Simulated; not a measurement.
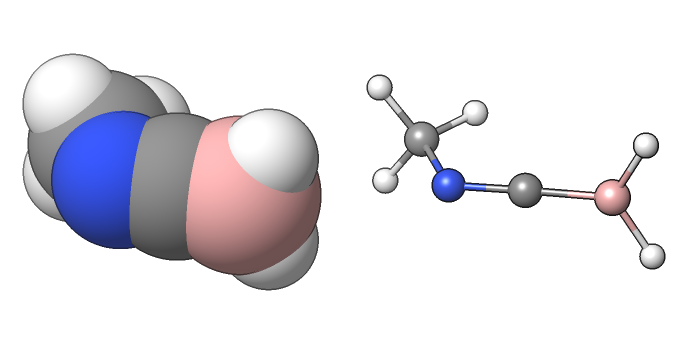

The picture comes from a calculation with the program.

Both panels show the same species. Colours: boron pink, carbon grey, nitrogen blue, hydrogen white.

State: charge −1, singlet.

**Which formula does it have?**

C₂H₅BN⁻, 9 atoms: 2 carbon, 5 hydrogen, 1 boron and 1 nitrogen.

**Give the symmetry (Schoenflies symbol).**

Cs.

Run time: the PBE0-D4/def2-TZVPD run behind this (9 atoms in its input) took 37 s (wall time) on 2 threads of Arm Neoverse V1. The host was shared with other jobs. The program was a development build.
